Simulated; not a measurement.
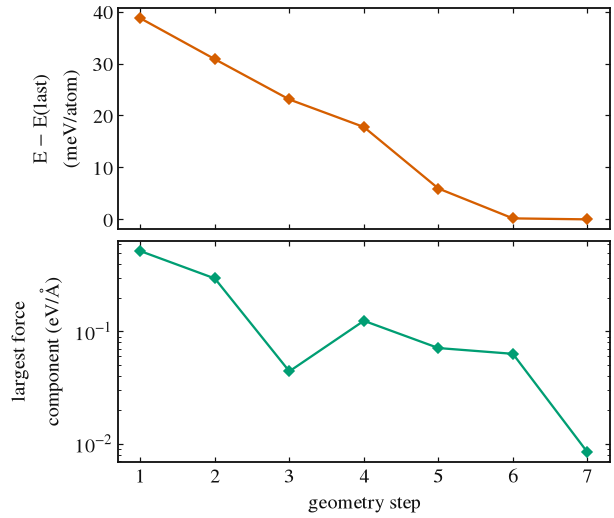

History of a geometry optimisation. The run: AcCl2 (I4/mmm, 3 atoms in the cell), by the program, DFT PBEsol, scalar-relativistic, plane waves, PAW; cutoff 600 eV, 6×6×6 k-mesh, Gaussian smearing of 0.05 eV. The volume is held, while cell shape and atoms may move. A closing SCF on a freshly chosen basis isn't drawn.

The optimisation met its thresholds at geometry 7, counting the start as the first. The energy fell by about 39 meV/atom from the first step to the last. The largest force component goes from about 0.52 eV/Å at the start to 8 × 10⁻³ eV/Å at the end. The cell changes shape at fixed volume (not drawn): a, b and c change by +9 %, +9 % and +9 %.

Cost: the PBEsol fixed-volume relaxation behind this (3 atoms in its input) took 42 s (wall time) on 4 threads (processor not recorded). The program was a development build.
